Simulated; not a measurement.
# AlGa₇As₈: an alloy's bands

An alloy of AlAs and GaAs with 87.5 % of GaAs (AlGa₇As₈, 16 atoms in one periodic arrangement; its atoms are relaxed, its cell lies between those of the end members). It has the zinc-blende structure. Each dot is a level of the alloy's cell, equal ones taken together; its area is the share that it holds at that wave vector k of the small cell. Calculated with the LDA functional (a plane-wave cutoff of 420 eV and 4 × 4 × 4 k-points). Zero is the highest filled state on the path.

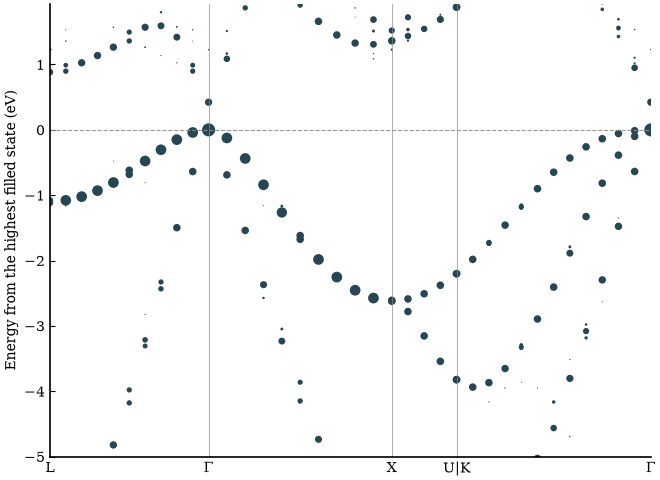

The table counts levels that hold over a fifth of a state; what lies within 0.08 eV is counted together and can hold more than one state. Of the labelled points, Γ has the lowest empty level, at 0.42 eV.

| point | highest filled level (eV) | small-cell states held | lowest empty level (eV) | small-cell states held  |
| --- | --- | --- | --- | --- |
| L | −1.08 | 1.99 | 0.88 | 0.74 |
| Γ | 0.00 | 2.96 | 0.42 | 0.92 |
| X | −2.61 | 2.00 | 1.36 | 0.99 |
| U | −2.20 | 1.00 | 1.88 | 0.97 |
| K | −2.20 | 1.00 | 1.88 | 0.97 |

One arrangement and one direction of each kind are shown; averaging over many would merge split levels into broadened bands. The functional's gaps are too small as a rule. Spin–orbit coupling is left out.

The run (SCF, states at listed k-points and DOS, LDA, AlGa7As8, 16 atoms, k-mesh 4×4×4, cutoff 420 eV) took 69 s on 4 threads of Arm Neoverse V2, shared host.
